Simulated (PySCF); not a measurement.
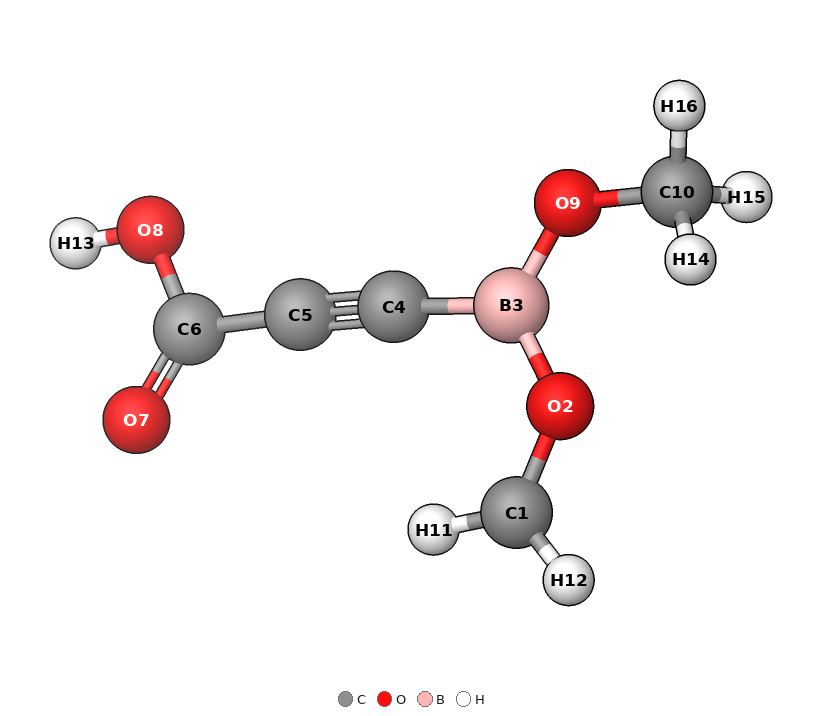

State: neutral, doublet. Computed geometry: GFN2-xTB optimisation. No frequency run is at hand to confirm it as a minimum. Method: UKS B3LYP, pcH-1 on B C H O, non-relativistic (PySCF 2.14.0). Fermi-contact and spin-dipolar terms alone, no spin-orbit part.

Question. Which nucleus has the largest dipolar (anisotropic) hyperfine coupling?

Answer. 13C at C1: principal values −80.4, −77.8, 158.2 MHz.

List the isotropic and dipolar parts for the nuclei with the largest dipolar parts, one of each equivalent set.

```tsv
atom	isotope	a_iso (MHz)	dipolar part (MHz)
C1	13C	85.5	−80.4, −77.8, 158.2
H12	1H	−65.6	−37.7, −0.2, 37.9
H11	1H	−65.1	−37.0, −0.4, 37.4
O2	17O	−4.2	−34.8, 16.8, 18.0
O9	17O	−3.8	−10.5, 5.1, 5.4
B3	11B	1.1	−6.1, −1.2, 7.2
H14	1H	0.6	−1.9, −1.5, 3.3
H15	1H	2.3	−1.2, −0.9, 2.1
```

The geometry is semi-empirical. Around B such bond lengths and angles can be off by a tenth of an ångström or more and by several degrees, and values that hang on the shape move with them.

The PySCF run behind this (16 atoms in its input) took 67 s on one thread of Intel Xeon 6975P-C, with a peak memory of 1 GiB. The host was shared with other jobs, which can slow a run.
